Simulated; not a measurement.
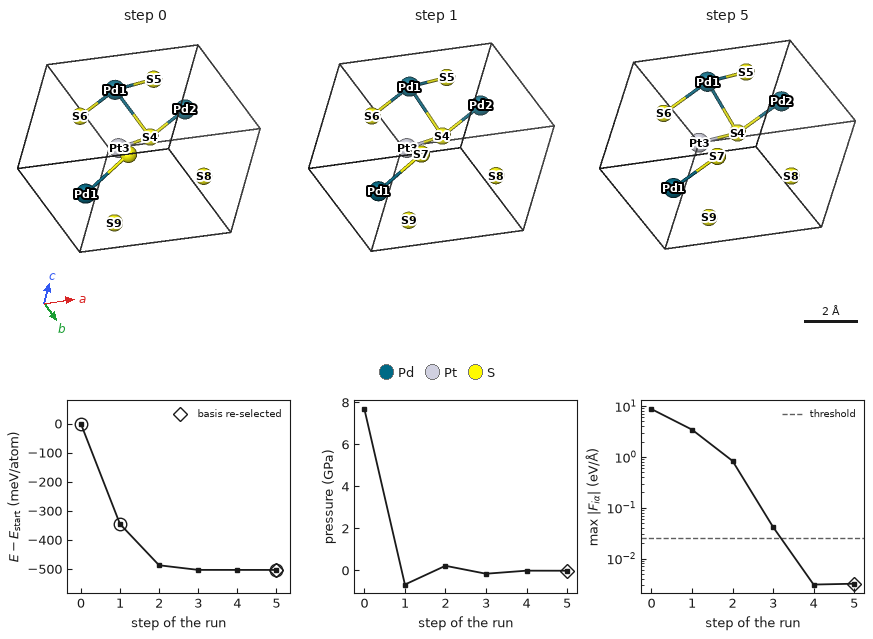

Frames of a relaxation of crystalline Pd2PtS6 (a generated structure, set up in P1) (coarse preliminary run), marked on the history of the run. A ball-and-stick model of the cell of the calculation, seen from a free direction.

Theory: DFT PBE, scalar-relativistic, plane waves, PAW.

Input
```yaml
crystal:
  lattice:
    - [-2.9547762426, 5.1481371271, -0.0334173655]
    - [-6.1909093418, -0.1624414569, -0.0384504148]
    - [-3.0094052098, 1.6452098637, 6.3011182248]
  atoms:
    - { symbol: Pd, position: [0.2964807595, 0.3739564692, 1.0032801635] }
    - { symbol: Pd, position: [0.6423470947, 0.6680909604, -0.0142219481] }
    - { symbol: Pt, position: [0.0773484909, -0.0217392734, -0.0290428941] }
    - { symbol: S, position: [0.4222462035, 0.7259852066, 0.8084040875] }
    - { symbol: S, position: [0.7109883153, 0.0872340716, 0.7955198136] }
    - { symbol: S, position: [0.0987568468, 0.3879139607, 0.7972376921] }
    - { symbol: S, position: [0.5936621185, 0.2396336779, 0.2170320991] }
    - { symbol: S, position: [0.94872931, 0.5869234423, 0.2177933676] }
    - { symbol: S, position: [0.2094408609, 0.9520014847, 0.2039976188] }
basis:
  ecutwfc: 420
kpoints:
  mp_grid: { grid: [4, 4, 4] }
hamiltonian:
  xc: pbe
scf:
  occupations: { method: gaussian, width: 0.1 }
  lower_state_search: "off"
output:
  forces: true
  stress: true
  eigenvalues: true
relax:
  adjacent_minimum: "off"
  f_tol: 0.025
  max_steps: 60
  cell: { stress_tol: 0.25 }
```

Run as
```bash
dft run input.yaml --threads 4 --pin off --max-ram 8192MiB --backend cpu --events-out ev --progress --plain --runs-dir out
```

What happens along the run?

Answer. Over 4 accepted moves (5 points after the start) the energy falls by 503 meV per atom. The largest force component goes from 8.8 to 0.0032 eV/Å. The pressure goes from 7.69 to −0.01 GPa. The SCF was repeated once at an unchanged geometry on a basis and grid sized afresh for the cell, which shifted the energy by 0.1 meV per atom at most. The largest move relative to the cell is that of Pt3, 0.40 Å along [−3 1 1]. Largest moves by element: Pt 0.40 Å, S 0.29 Å, Pd 0.24 Å. The volume changes by +2.6 %, with a 5.936 → 6.171 Å (+4.0 %), b 6.193 → 6.171 Å (−0.4 %), c 7.174 → 7.331 Å (+2.2 %), α 65.9° → 64.8°, β 66.2° → 64.3°, γ 61.6° → 60.0°. Some distances before and after: Pd2–S4 1.994 → 2.400 Å, Pt3–S7 2.795 → 2.398 Å, Pt3–S9 2.037 → 2.398 Å, Pd2–S8 2.687 → 2.400 Å. Among the angles between lasting bonds that change: S5–Pt3–S9 154.3° → 180.0°, Pd2–S9–Pt3 78.9° → 95.9°, S4–Pt3–S9 100.8° → 84.2°. The space group (tolerance 0.01 Å) goes from P1 (No. 1) to P-1 (No. 2). From step 0 to 1: Pt3 moves most (0.20 Å), volume +0.8 %, energy −345 meV per atom. From step 1 to 5: Pt3 moves most (0.25 Å), volume +1.8 %, energy −158 meV per atom.

Limits of the set-up: layers or molecules are held without a dispersion correction, so their spacing is unreliable.

The PBE cell relaxation behind this (9 atoms in its input) took 63 s of wall time on 4 threads of Arm Neoverse V2, with a peak memory of 0.75 GiB. The host was shared, and the program was a development build.
